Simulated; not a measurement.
# Sc4H: a trial structure relaxed

The task: take a trial cell of Sc4H to zero force and stress.

Program: an electronic-structure code. Level of theory: DFT PBE, scalar-relativistic, plane waves, PAW. These are calculated values, not measurements.

## (1) The starting structure

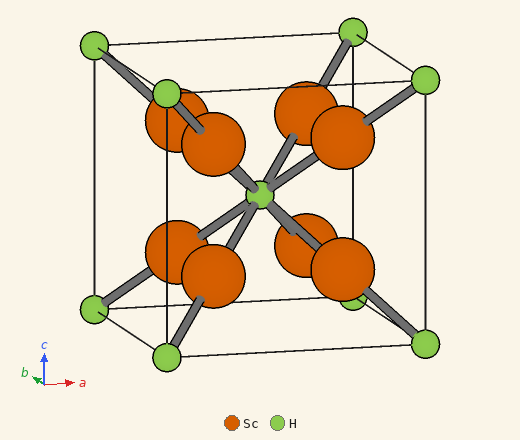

The starting structure, seen slightly off an axis (scandium orange, hydrogen green). Atoms on the faces are drawn again on the opposite ones. The cell drawn here is the conventional one.

Structure file:

```
Sc H
1.0
    -2.73460    2.73460    2.73460
     2.73460   -2.73460    2.73460
     2.73460    2.73460   -2.73460
Sc H
4 1
Direct
  0.50000 0.50000 0.50000
  0.00000 0.00000 0.50000
  0.00000 0.50000 0.00000
  0.50000 0.00000 0.00000
  0.00000 0.00000 0.00000
```

The cell is invented: random cell by space group and Wyckoff sites (Im-3m, No. 229). Its size is a rough estimate.

## (2) The guess as it stands, on a coarse mesh

Input file input.yaml:

```yaml
crystal:
  lattice:
    - [-2.7345976, 2.7345976, 2.7345976]
    - [2.7345976, -2.7345976, 2.7345976]
    - [2.7345976, 2.7345976, -2.7345976]
  atoms:
    - { symbol: Sc, position: [0.5, 0.5, 0.5] }
    - { symbol: Sc, position: [0.0, 0.0, 0.5] }
    - { symbol: Sc, position: [0.0, 0.5, 0.0] }
    - { symbol: Sc, position: [0.5, 0.0, 0.0] }
    - { symbol: H, position: [0.0, 0.0, 0.0] }
basis:
  ecutwfc: 420
kpoints:
  mp_grid: { grid: [4, 4, 4] }
hamiltonian:
  xc: pbe
scf:
  occupations: { method: gaussian, width: 0.1 }
  lower_state_search: "off"
output:
  forces: true
  stress: true
  eigenvalues: true
```

Launch:

```console
> dft run input.yaml --threads 1 --pin off --max-ram 2048MiB --backend cpu --events-out ev --progress --plain --runs-dir out
```

What it wrote (excerpt; [...] marks lines left out):

```text
Warning: RAYON_NUM_THREADS=1 ignored (pool sized by the plan → 1); use --threads N
[...]
Pseudopotentials: kind: paw
Pseudopotential: Sc, paw, valence charge 11, recommended cutoff 420 eV (normal), Sc.paw
Pseudopotential: H, paw, valence charge 1, recommended cutoff 420 eV (normal), H.paw
Functional definition: PBE
[...]
Crystal: 5 atoms, lattice volume = 81.798 Å³
Basis set: ecut = 420 eV, 1553 PW (Γ), exchange–correlation on 64×64×64 points (8 copies of the dense FFT grid, shifted against one another)
Bands: 28, of which v1, the nominal top of the filled ones, is band 23 counted from 1 (22 counted from 0)
Symmetry: 48 space group operations
Space group: Im-3m (ITA 229), of the structure as read, at distance tolerance 4.3e-5 Å
[...]
SCF converged after 6 iterations
Free energy (F): -8555.694033 eV
[...]
E sigma→0 (E₀):  -8555.662254 eV
Entropy (-TS):   -0.063558 eV (-12.712 meV/atom)
Fermi energy:    12.042153 eV
[...]
--- Forces (eV/Å), atoms counted from 1 ---
  atom   1  Sc     0.00000000     0.00000000     0.00000000
  atom   2  Sc     0.00000000    -0.00000000    -0.00000000
  atom   3  Sc     0.00000000    -0.00000000     0.00000000
  atom   4  Sc     0.00000000    -0.00000000    -0.00000000
  atom   5  H     -0.00000000     0.00000000    -0.00000000
[...]
--- Stress (GPa, compression-positive) ---
       13.330324      -0.000000      -0.000000
        0.000000      13.330324      -0.000000
        0.000000      -0.000000      13.330324
  P = ⅓ Tr σ = 13.3303 GPa (133.303 kbar)
--- Band table (eV; the first three rows and the last of 8) ---
[...]
```

It took 1.7 s on 1 thread of Intel Xeon Platinum 8375C at 2.90GHz (Ice Lake), shared host; peak memory 0.36 GiB.

From the probe: pressure 13.3 GPa, largest force 0.00 eV/Å, gap on this mesh none (metal). A cheap, loose relaxation comes first.

## (3) A loose first relaxation

Edit input.yaml of step 2 so:

```diff
@@ -24 +24,6 @@
   eigenvalues: true
+relax:
+  adjacent_minimum: "off"
+  f_tol: 0.04
+  max_steps: 70
+  cell: { stress_tol: 0.4 }
```

Launch:

```console
> dft run input.yaml --threads 1 --pin off --max-ram 2048MiB --backend cpu --events-out ev --progress --plain --runs-dir out
```

What it wrote:

```text
Warning: RAYON_NUM_THREADS=1 ignored (pool sized by the plan → 1); use --threads N
Engine: dft, x86_64-unknown-linux-gnu
[... 4 set-up lines as earlier in the session ...]
  parameter kappa = 0.804
  parameter beta = 0.06672455060314922
  exchange = pbe_x(kappa = kappa, mu = beta*pi^2/3)
  correlation = pbe_c(beta = beta)
Crystal: 5 atoms, lattice volume = 81.798 Å³
Basis set: ecut = 420 eV, 1553 PW (Γ), exchange–correlation on 64×64×64 points (8 copies of the dense FFT grid, shifted against one another)
Bands: 28, of which v1, the nominal top of the filled ones, is band 23 counted from 1 (22 counted from 0)
[... 2 set-up lines as earlier in the session ...]
k-points: 8 of 64
Non-local potential: Sc, projectors of the file, l = 0: 3, l = 1: 2, l = 2: 3, l = 3: 1
Non-local potential: H, projectors of the file, l = 0: 2, l = 1: 1
PAW form: soft (Blöchl's): semilocal exchange-correlation on the pseudo side does not see the compensation charge
PAW one-centre angular grid: Sc, 590 points (default); XC on 64 Gauss nodes
PAW one-centre angular grid: H, 110 points (default); XC on 64 Gauss nodes
Initial density: superposition of atomic densities (neutral atoms: chi_scale 0, normalization atom), corrected by the library's trained network
Initial wavefunctions: pseudopotential atomic-orbital guess
Functional: x = pbe(κ = 0.804, μ = 0.2195149727645171), c = pbe(β = 0.06672455060314922)
SCF iter   1: F=—  HF=-8555.708046 eV  |F-HF|=—  |Δ(HF+E_count)|=         —  Δρ=7.92e-3  dr2=6.29e-2  ethr=1.77e-3  ⟨swp⟩=4.8  Hψ=1780  notcnv=0
automatic band count: the SCF goes on with 33 bands, as 28 were too few: the levels above may hold too much charge
preconditioner: auto → Kerker (q_TF=auto, 2.470 Å⁻¹)  [metal: Δε(μ)=0.022 eV  Ē_g=3.755 eV  σ=0.100 eV  W_gap=0.12  n_scr=18 (ndim 8)  ℏωp=14.8 eV  f_vac=0.000  D(μ)=13.04/eV (n_scr^D=200)]
SCF iter   2: F=—  HF=-8555.698999 eV  |F-HF|=—  |Δ(HF+E_count)|=   9.05e-3  Δρ=4.43e-3  dr2=2.10e-2  ethr=1.40e-4  ⟨swp⟩=2.0  Hψ=385  notcnv=0  defer=18
SCF iter   3: F=—  HF=-8555.693993 eV  |F-HF|=—  |Δ(HF+E_count)|=   5.01e-3  Δρ=7.16e-4  dr2=3.96e-4  ethr=4.66e-5  ⟨swp⟩=2.0  Hψ=302  notcnv=0  defer=18
SCF iter   4: F=—  HF=-8555.694016 eV  |F-HF|=—  |Δ(HF+E_count)|=   2.28e-5  Δρ=1.35e-4  dr2=1.08e-5  ethr=8.80e-7  ⟨swp⟩=2.0  Hψ=302  notcnv=0  defer=18
SCF iter   5: F=—  HF=-8555.694033 eV  |F-HF|=—  |Δ(HF+E_count)|=   1.69e-5  Δρ=2.52e-5  dr2=5.72e-7  ethr=2.41e-8  ⟨swp⟩=2.9  Hψ=437  notcnv=0  defer=18
SCF iter   6: F=-8555.694033 eV  HF=-8555.694033 eV  |F-HF|=3.93e-10  |Δ(HF+E_count)|=   1.96e-8  Δρ=5.18e-6  dr2=2.17e-8  ethr=2.22e-10  ⟨swp⟩=7.8  Hψ=969  notcnv=0
SCF 1 converged in 6 iterations: F = -8555.694033 eV  dr2 = 2.17e-8
relax step   1: F+E_penalty+E_count = -8555.69403295 eV  Δ(F+E_penalty+E_count) = +0.000e0 eV  max|allowed force component| = 7.573e-29 eV/Å  Δτ_max = 0.0000 Å  P = +13.330 GPa  Ω = 81.798 Å³  (6 SCF iters, dr2 threshold 1.00e-7 eV, accepted)
Crystal: 5 atoms, lattice volume = 94.353 Å³
Basis set: ecut = 420 eV, 1865 PW (Γ), exchange–correlation on 64×64×64 points (8 copies of the dense FFT grid, shifted against one another)
Bands: 33, of which v1, the nominal top of the filled ones, is band 23 counted from 1 (22 counted from 0)
Initial density: handed on by an earlier stage of this run
Initial wavefunctions: those handed on with the density
iter 1 solved again at ethr=2.65e-5 eV; its pass at ethr=3.10e-3 eV (dr2=1.19e-2 eV) is discarded
SCF iter   1: F=—  HF=-8556.324221 eV  |F-HF|=—  |Δ(HF+E_count)|=         —  Δρ=4.07e-3  dr2=1.16e-2  ethr=2.65e-5  ⟨swp⟩=1.1  Hψ=1229  notcnv=0
preconditioner: auto → Resta (q_TF=auto, 2.412 Å⁻¹)  ε∞=17.0  [insulator: Δε(μ)=0.106 eV  Ē_g=3.450 eV  σ=0.100 eV  W_gap=0.55  n_scr=18 (ndim 8)  ℏωp=13.8 eV  f_vac=0.000  D(μ)=10.90/eV (n_scr^D=140)  ε∞_Penn≈17.0]
SCF iter   2: F=—  HF=-8556.326479 eV  |F-HF|=—  |Δ(HF+E_count)|=   2.26e-3  Δρ=2.44e-3  dr2=4.36e-3  ethr=2.58e-5  ⟨swp⟩=1.8  Hψ=270  notcnv=0
SCF iter   3: F=—  HF=-8556.327125 eV  |F-HF|=—  |Δ(HF+E_count)|=   6.46e-4  Δρ=2.86e-4  dr2=8.13e-5  ethr=9.68e-6  ⟨swp⟩=2.0  Hψ=318  notcnv=0
SCF iter   4: F=—  HF=-8556.327196 eV  |F-HF|=—  |Δ(HF+E_count)|=   7.12e-5  Δρ=4.27e-5  dr2=1.14e-6  ethr=1.81e-7  ⟨swp⟩=2.0  Hψ=323  notcnv=0
iter 5 did not close the SCF: its close was put off for the readings that it lacked (scf_convergence_deferred on its scf_iter line)
SCF iter   5: F=-8556.327196 eV  HF=-8556.327196 eV  |F-HF|=9.28e-10  |Δ(HF+E_count)|=   5.22e-7  Δρ=9.81e-6  dr2=7.72e-8  ethr=2.54e-9  ⟨swp⟩=3.0  Hψ=478  notcnv=0
SCF iter   6: F=-8556.327196 eV  HF=-8556.327196 eV  |F-HF|=5.38e-10  |Δ(HF+E_count)|=   1.48e-8  Δρ=2.14e-6  dr2=3.16e-9  ethr=1.72e-10  ⟨swp⟩=1.9  Hψ=824  notcnv=0
the search or the solves at the SCF's close seem to have found levels that the self-consistency loop had missed (the run counts 1). By its estimate they hold under 1e-12 electrons; where the run keeps them, the occupations were computed again with them
SCF 2 converged in 6 iterations: F = -8556.327196 eV  dr2 = 3.16e-9
relax step   2: F+E_penalty+E_count = -8556.32719630 eV  Δ(F+E_penalty+E_count) = -6.332e-1 eV  max|allowed force component| = 1.354e-29 eV/Å  Δτ_max = 0.0000 Å  P = +3.746 GPa  Ω = 94.353 Å³  energy of the carried Pulay correction = -3.728e-3 eV  (6 SCF iters, dr2 threshold 5.00e-7 eV, accepted)
Crystal: 5 atoms, lattice volume = 100.363 Å³
Basis set: ecut = 420 eV, 1961 PW (Γ), exchange–correlation on 64×64×64 points (8 copies of the dense FFT grid, shifted against one another)
iter 1 solved again at ethr=2.36e-6 eV; its pass at ethr=3.10e-3 eV (dr2=1.06e-3 eV) is discarded
SCF iter   1: F=—  HF=-8556.404781 eV  |F-HF|=—  |Δ(HF+E_count)|=         —  Δρ=1.27e-3  dr2=1.02e-3  ethr=2.36e-6  ⟨swp⟩=1.1  Hψ=1215  notcnv=0
preconditioner: auto → Resta (q_TF=auto, 2.387 Å⁻¹)  ε∞=17.5  [insulator: Δε(μ)=0.110 eV  Ē_g=3.293 eV  σ=0.100 eV  W_gap=0.55  n_scr=18 (ndim 8)  ℏωp=13.4 eV  f_vac=0.000  D(μ)=10.79/eV (n_scr^D=140)  ε∞_Penn≈17.5]
SCF iter   2: F=—  HF=-8556.405111 eV  |F-HF|=—  |Δ(HF+E_count)|=   3.30e-4  Δρ=7.57e-4  dr2=3.94e-4  ethr=2.27e-6  ⟨swp⟩=2.0  Hψ=272  notcnv=0
SCF iter   3: F=—  HF=-8556.405276 eV  |F-HF|=—  |Δ(HF+E_count)|=   1.65e-4  Δρ=8.77e-5  dr2=8.51e-6  ethr=8.75e-7  ⟨swp⟩=2.0  Hψ=318  notcnv=0
iter 4 did not close the SCF: its close was put off for the readings that it lacked (scf_convergence_deferred on its scf_iter line)
SCF iter   4: F=-8556.405279 eV  HF=-8556.405279 eV  |F-HF|=3.17e-8  |Δ(HF+E_count)|=   2.80e-6  Δρ=1.29e-5  dr2=1.19e-7  ethr=1.89e-8  ⟨swp⟩=2.1  Hψ=343  notcnv=0
iter 5 did not close the SCF: its close was put off for the readings that it lacked (scf_convergence_deferred on its scf_iter line)
SCF iter   5: F=-8556.405279 eV  HF=-8556.405279 eV  |F-HF|=1.12e-9  |Δ(HF+E_count)|=   6.74e-8  Δρ=2.69e-6  dr2=5.53e-9  ethr=2.64e-10  ⟨swp⟩=2.8  Hψ=440  notcnv=0
SCF iter   6: F=-8556.405279 eV  HF=-8556.405279 eV  |F-HF|=1.27e-11  |Δ(HF+E_count)|=   2.20e-9  Δρ=5.63e-7  dr2=2.31e-10  ethr=1.23e-11  ⟨swp⟩=1.0  Hψ=752  notcnv=0
SCF 3 converged in 6 iterations: F = -8556.405279 eV  dr2 = 2.31e-10
relax step   3: F+E_penalty+E_count = -8556.40527885 eV  Δ(F+E_penalty+E_count) = -7.808e-2 eV  max|allowed force component| = 1.057e-29 eV/Å  Δτ_max = 0.0000 Å  P = +0.630 GPa  Ω = 100.363 Å³  energy of the carried Pulay correction = -5.332e-3 eV  (6 SCF iters, dr2 threshold 5.00e-7 eV, accepted)
Crystal: 5 atoms, lattice volume = 101.673 Å³
Basis set: ecut = 420 eV, 1985 PW (Γ), exchange–correlation on 64×64×64 points (8 copies of the dense FFT grid, shifted against one another)
iter 1 solved again at ethr=9.83e-8 eV; its pass at ethr=3.10e-3 eV (dr2=4.42e-5 eV) is discarded
SCF iter   1: F=—  HF=-8556.407628 eV  |F-HF|=—  |Δ(HF+E_count)|=         —  Δρ=2.35e-4  dr2=3.42e-5  ethr=9.83e-8  ⟨swp⟩=2.0  Hψ=1225  notcnv=0
preconditioner: auto → Resta (q_TF=auto, 2.382 Å⁻¹)  ε∞=17.6  [insulator: Δε(μ)=0.103 eV  Ē_g=3.261 eV  σ=0.100 eV  W_gap=0.52  n_scr=18 (ndim 8)  ℏωp=13.3 eV  f_vac=0.000  D(μ)=10.88/eV (n_scr^D=140)  ε∞_Penn≈17.6]
SCF iter   2: F=—  HF=-8556.407688 eV  |F-HF|=—  |Δ(HF+E_count)|=   6.02e-5  Δρ=1.41e-4  dr2=1.37e-5  ethr=7.59e-8  ⟨swp⟩=1.9  Hψ=271  notcnv=0
iter 3 did not close the SCF: its close was put off for the readings that it lacked (scf_convergence_deferred on its scf_iter line)
SCF iter   3: F=-8556.407693 eV  HF=-8556.407693 eV  |F-HF|=3.60e-9  |Δ(HF+E_count)|=   4.68e-6  Δρ=1.62e-5  dr2=2.94e-7  ethr=3.05e-8  ⟨swp⟩=2.0  Hψ=318  notcnv=0
iter 4 did not close the SCF: its close was put off for the readings that it lacked (scf_convergence_deferred on its scf_iter line)
SCF iter   4: F=-8556.407693 eV  HF=-8556.407693 eV  |F-HF|=1.00e-9  |Δ(HF+E_count)|=   9.56e-8  Δρ=2.47e-6  dr2=5.76e-9  ethr=6.54e-10  ⟨swp⟩=2.1  Hψ=341  notcnv=0
iter 5 did not close the SCF: its close was put off for the readings that it lacked (scf_convergence_deferred on its scf_iter line)
SCF iter   5: F=-8556.407693 eV  HF=-8556.407693 eV  |F-HF|=3.64e-12  |Δ(HF+E_count)|=   2.12e-9  Δρ=5.66e-7  dr2=3.16e-10  ethr=1.28e-11  ⟨swp⟩=2.9  Hψ=434  notcnv=0
SCF iter   6: F=-8556.407693 eV  HF=-8556.407693 eV  |F-HF|=7.28e-12  |Δ(HF+E_count)|=  7.09e-11  Δρ=1.34e-7  dr2=1.34e-11  ethr=1.00e-12  ⟨swp⟩=1.0  Hψ=614  notcnv=0
SCF 4 converged in 6 iterations: F = -8556.407693 eV  dr2 = 1.34e-11
relax step   4: F+E_penalty+E_count = -8556.40769307 eV  Δ(F+E_penalty+E_count) = -2.414e-3 eV  max|allowed force component| = 2.358e-29 eV/Å  Δτ_max = 0.0000 Å  P = +0.047 GPa  Ω = 101.673 Å³  energy of the carried Pulay correction = -5.668e-3 eV  (6 SCF iters, dr2 threshold 5.00e-7 eV, accepted)
Basis set: ecut = 420 eV, 1985 PW (Γ), exchange–correlation on 72×72×72 points (8 copies of the dense FFT grid, shifted against one another)
Initial wavefunctions: pseudopotential atomic-orbital guess (no wavefunctions were taken with the density)
iter 1 solved again at ethr=5.24e-8 eV; its pass at ethr=3.10e-3 eV (dr2=2.36e-5 eV) is discarded
SCF iter   1: F=—  HF=-8556.413313 eV  |F-HF|=—  |Δ(HF+E_count)|=         —  Δρ=3.86e-4  dr2=1.60e-5  ethr=5.24e-8  ⟨swp⟩=2.8  Hψ=1520  notcnv=0
preconditioner: auto → Resta (q_TF=auto, 2.382 Å⁻¹)  ε∞=17.6  [insulator: Δε(μ)=0.103 eV  Ē_g=3.261 eV  σ=0.100 eV  W_gap=0.52  n_scr=18 (ndim 8)  ℏωp=13.3 eV  f_vac=0.000  D(μ)=10.87/eV (n_scr^D=140)  ε∞_Penn≈17.6]
SCF iter   2: F=—  HF=-8556.413445 eV  |F-HF|=—  |Δ(HF+E_count)|=   1.32e-4  Δρ=2.03e-4  dr2=4.28e-6  ethr=3.56e-8  ⟨swp⟩=2.0  Hψ=275  notcnv=0
SCF iter   3: F=—  HF=-8556.413506 eV  |F-HF|=—  |Δ(HF+E_count)|=   6.07e-5  Δρ=7.67e-6  dr2=8.95e-9  ethr=9.51e-9  ⟨swp⟩=2.0  Hψ=289  notcnv=0
iter 4 did not close the SCF: its close was put off for the readings that it lacked (scf_convergence_deferred on its scf_iter line)
SCF iter   4: F=-8556.413506 eV  HF=-8556.413506 eV  |F-HF|=3.14e-9  |Δ(HF+E_count)|=   3.73e-8  Δρ=1.66e-6  dr2=1.04e-9  ethr=1.99e-11  ⟨swp⟩=2.6  Hψ=412  notcnv=0
iter 5 did not close the SCF: its close was put off for the readings that it lacked (scf_convergence_deferred on its scf_iter line)
SCF iter   5: F=-8556.413506 eV  HF=-8556.413506 eV  |F-HF|=7.28e-12  |Δ(HF+E_count)|=   3.40e-9  Δρ=2.76e-7  dr2=3.58e-11  ethr=2.30e-12  ⟨swp⟩=2.4  Hψ=429  notcnv=0
SCF iter   6: F=-8556.413506 eV  HF=-8556.413506 eV  |F-HF|=1.82e-12  |Δ(HF+E_count)|=  1.82e-12  Δρ=3.77e-8  dr2=1.52e-12  ethr=1.00e-12  ⟨swp⟩=1.8  Hψ=602  notcnv=0
SCF 5 converged in 6 iterations: F = -8556.413506 eV  dr2 = 1.52e-12
relax step   5: F+E_penalty+E_count = -8556.41350554 eV  Δ(F+E_penalty+E_count) = -5.812e-3 eV  max|allowed force component| = 1.320e-29 eV/Å  Δτ_max = 0.0000 Å  P = +0.067 GPa  Ω = 101.673 Å³  stress off target by 6.75e-2 GPa  SCF on the basis re-selected at this cell (its energy is not comparable with the rows above)  (6 SCF iters)
basis re-selected at this cell: Δ(F+E_penalty+E_count) = -5.812e-3 eV, ΔP = +0.020 GPa vs the last step (what re-selecting the basis moved, of the pressure what is left beyond the Pulay correction that the steps carried, after the strain that the cell walked since its last selection, with what the two solves' SCF thresholds leave and, on support functions, any second-order correction that the steps lacked; it is no measure of the basis error at this ecutwfc). The dense FFT grid was sized anew with the basis: this SCF ran on 36×36×36 points, the steps before it on 32×32×32, so part of this shift can come from that change (see relax.cell in the input reference). This SCF's stress stands 6.75e-2 GPa from its target on what of the cell is left free (relax.cell.stress_tol is 4.00e-1 GPa) and its largest allowed force component is 1.32e-29 eV/Å (relax.f_tol is 4.00e-2 eV/Å): within both
SCF converged after 6 iterations
Free energy (F): -8556.413506 eV
Harris-Foulkes:  -8556.413506 eV  (|F-HF|=1.82e-12)
Internal energy: -8556.359139 eV  (E = F + TS)
E sigma→0 (E₀):  -8556.386322 eV
Entropy (-TS):   -0.054366 eV (-10.873 meV/atom)
Fermi energy:    9.284023 eV
--- Per-component energies (eV) ---
  E_band       = -679.051836
  E_kinetic    = 1059.003826
  E_local      = -3509.474992  (includes V_loc(G=0)·N_el)
  E_nonlocal   = 342.365512
  E_hartree    = 1212.954340
  E_xc         = -425.107014
  E_vxc        = -526.741093  (∫ρ·V_xc dr)
  E_paw        = -3825.723539  (= ΣΔE_a)
  E_vpaw       = -470.112880  (= ΣTr[D̂ρ^β])
  E_aug_tail   = -0.000935  (compensation charges beyond the density's cutoff)
  E_ewald      = -3410.376337
  E_smearing   = -0.054366  (= −TS)
  E_closure    = 0.000000  (closes the sum)
  Σ components = -8556.413506   (vs F -8556.413506, Δ=0.00e0)
--- Forces (eV/Å), atoms counted from 1 ---
  atom   1  Sc     0.00000000     0.00000000     0.00000000
  atom   2  Sc     0.00000000    -0.00000000    -0.00000000
  atom   3  Sc     0.00000000    -0.00000000     0.00000000
  atom   4  Sc     0.00000000    -0.00000000    -0.00000000
  atom   5  H     -0.00000000     0.00000000     0.00000000
  max |Σ_I F_I| component: 6.44e-29 eV/Å
--- Stress (GPa, compression-positive) ---
        0.067469      -0.000000       0.000000
       -0.000000       0.067469       0.000000
        0.000000       0.000000       0.067469
  P = ⅓ Tr σ = 0.0675 GPa (0.675 kbar)
--- Band table (eV; the first three rows and the last of 8) ---
  k-point 0: bands = ["-40.3221", "-40.1847", "-40.1847", "-40.1847", "-19.1776", "-19.1776", "-19.1776", "-19.1463", "-19.1463", "-19.1463", "-18.6769", "-18.6769", "-18.6769", "-18.6053", "-18.5679", "-18.5679", "2.5804", "5.8472", "7.4710", "7.4710", "8.7383", "8.7383", "9.4925", "9.4925", "9.4925", "11.8800", "11.8800", "11.8800", "11.9419", "11.9419", "11.9419", "12.4330", "12.4330"]
  k-point 1: bands = ["-40.3018", "-40.2046", "-40.1851", "-40.1851", "-19.1677", "-19.1665", "-19.0986", "-19.0911", "-19.0899", "-19.0607", "-18.7593", "-18.7496", "-18.6808", "-18.6622", "-18.6515", "-18.5906", "3.0255", "6.1458", "7.6812", "7.7648", "8.9481", "9.0789", "9.1129", "9.5713", "9.7125", "10.6248", "10.7986", "10.8836", "11.0541", "11.4943", "11.6515", "11.9875", "12.0795"]
  k-point 2: bands = ["-40.2530", "-40.2530", "-40.1856", "-40.1855", "-19.1671", "-19.1658", "-18.9558", "-18.9358", "-18.9274", "-18.9096", "-18.8916", "-18.8761", "-18.8624", "-18.8479", "-18.6271", "-18.6270", "3.6225", "6.3847", "7.5517", "8.1964", "9.1694", "9.2524", "9.3945", "9.7666", "9.8168", "9.9709", "10.0121", "10.1063", "10.9825", "10.9976", "11.2647", "11.3993", "11.8795"]
  k-point 7: bands = ["-40.2520", "-40.2520", "-40.2520", "-40.1198", "-19.2807", "-19.2273", "-19.2273", "-19.0884", "-19.0884", "-19.0884", "-18.6395", "-18.6395", "-18.6395", "-18.6148", "-18.6148", "-18.6148", "4.4850", "7.4254", "7.4254", "7.4254", "8.6806", "8.6806", "8.6806", "8.7618", "8.7618", "9.3720", "9.3720", "9.3720", "11.4645", "11.4645", "11.4645", "11.5776", "11.5776"]
--- Relaxed structure (4 steps of the walk, 4 accepted, 1 SCFs on fresh bases) ---
  F+E_penalty+E_count = -8556.41350554 eV   max|allowed force component| = 1.320e-29 eV/Å   (the final SCF, on the basis selected at the relaxed cell)
  cell:  # Å, volume = 101.6727 Å³
    - [-2.940231308511329, 2.940231308511329, 2.940231308511329]
    - [2.940231308511329, -2.940231308511329, 2.940231308511329]
    - [2.940231308511329, 2.940231308511329, -2.940231308511329]
  atoms:
    - { symbol: Sc, position: [0.5, 0.5, 0.5] }
    - { symbol: Sc, position: [0.0, 0.0, 0.5] }
    - { symbol: Sc, position: [0.0, 0.5, 0.0] }
    - { symbol: Sc, position: [0.5, 0.0, 0.0] }
    - { symbol: H, position: [-1.3476285540521923e-34, 7.95037112968895e-34, 3.6255889566863214e-34] }
```

Run time: 10 s. Hardware: 1 thread of Intel Xeon Platinum 8375C at 2.90GHz (Ice Lake), shared host; peak memory 0.4 GiB.

Relaxation path:

| step | energy from step 1 (eV/cell) | largest force component (eV/Å) | pressure (GPa) | volume (Å³) |
| --- | --- | --- | --- | --- |
| 1 | 0.0000 | 0.0000 | 13.33 | 81.80 |
| 2 | -0.6332 | 0.0000 | 3.75 | 94.35 |
| 3 | -0.7112 | 0.0000 | 0.63 | 100.36 |
| 4 | -0.7137 | 0.0000 | 0.05 | 101.67 |
| 5 | -0.7195 | 0.0000 | 0.07 | 101.67 |

Step 1 is the start. Step 5 repeats the geometry before it on a plane-wave basis chosen anew for that cell, so its energy need not be comparable with the rows above.

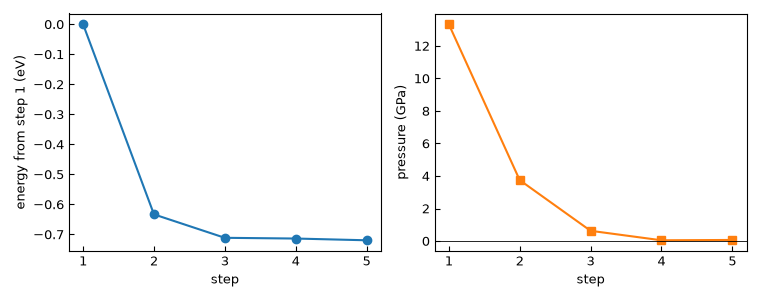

Energy and pressure along the relaxation.

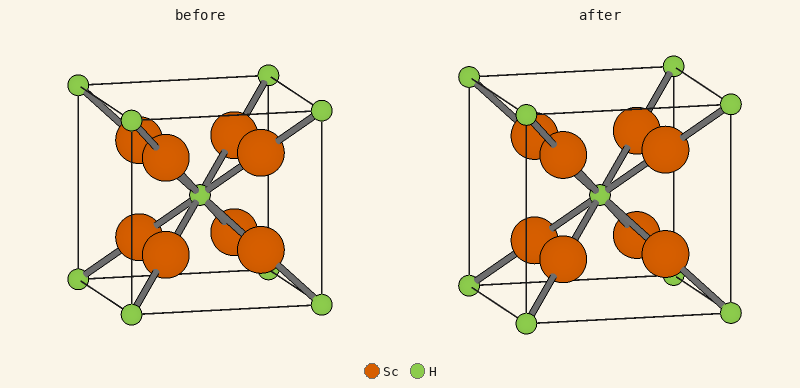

Before and after, at one scale.

Lengths and angles in the start's conventional setting:

|  | before | after | change |
| --- | --- | --- | --- |
| a (Å) | 5.469 | 5.880 | +7.5 % |
| b (Å) | 5.469 | 5.880 | +7.5 % |
| c (Å) | 5.469 | 5.880 | +7.5 % |
| volume (Å³/atom) | 16.36 | 20.33 | +24.3 % |
| shortest distance (Å) | 2.368 | 2.546 | +7.5 % |
| space group (0.01 Å) | Im-3m | Im-3m | same |

The run keeps the 48 symmetry operations of the start, so it could not have lowered the symmetry.

[end of part 1 of 3]
